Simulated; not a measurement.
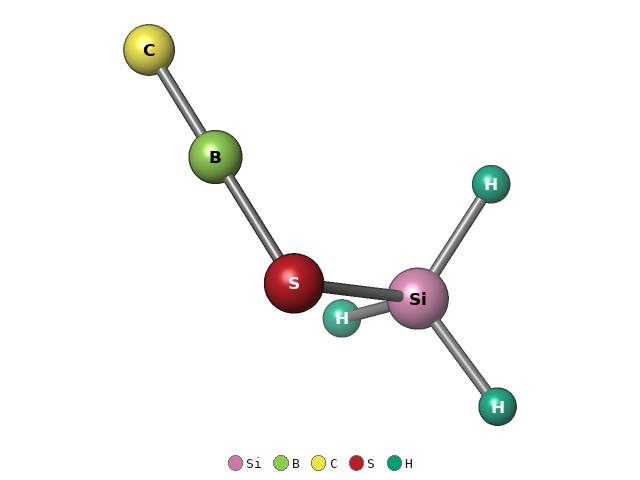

Depth is shown by fading: the farther an atom, the more it takes the colour of the background. The geometry was computed by an optimisation with PBE0-D4/def2-TZVP. No frequency run is at hand to confirm it as a minimum.

### List the symmetry elements and name the point group.

It has 1 mirror plane, so the point group is Cs. The group has 2 operations. The geometry is achiral, and symmetry allows a dipole moment.

Run time: the PBE0-D4/def2-TZVP run behind this (7 atoms in its input) took 17 s (wall time) on 2 threads of Intel Xeon 6975P-C. The host was shared with other jobs. The program was a development build.
